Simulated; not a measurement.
# The crystal structure of TaN

TaN, cubic, space group Fm3̄m (No. 225), a = 4.375 Å. This is the relaxed structure, by PBEsol.

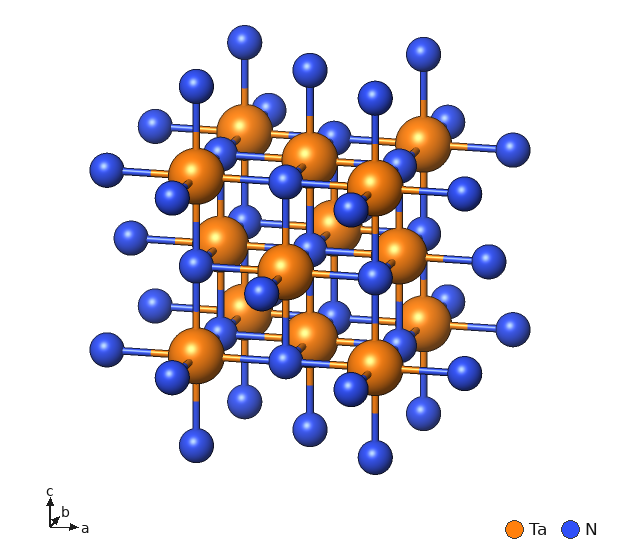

Atoms beyond the cell are drawn where they complete the neighbours of those inside.

Around each Ta lie six N, at the corners of a regular octahedron, 2.19 Å away. The TaN₆ octahedra share edges and corners with one another. Each N is bound to six Ta. Taken together, the bonds run through the whole crystal in three dimensions.

The conventional cell holds 4 formula units in 83.7 Å³, which makes a density of 15.47 g/cm³.

Run time: 17 s on 4 threads of Arm Neoverse V2, shared host (cell relaxation, PBEsol, TaN, 8 atoms, k-mesh 10×10×10, cutoff 420 eV).
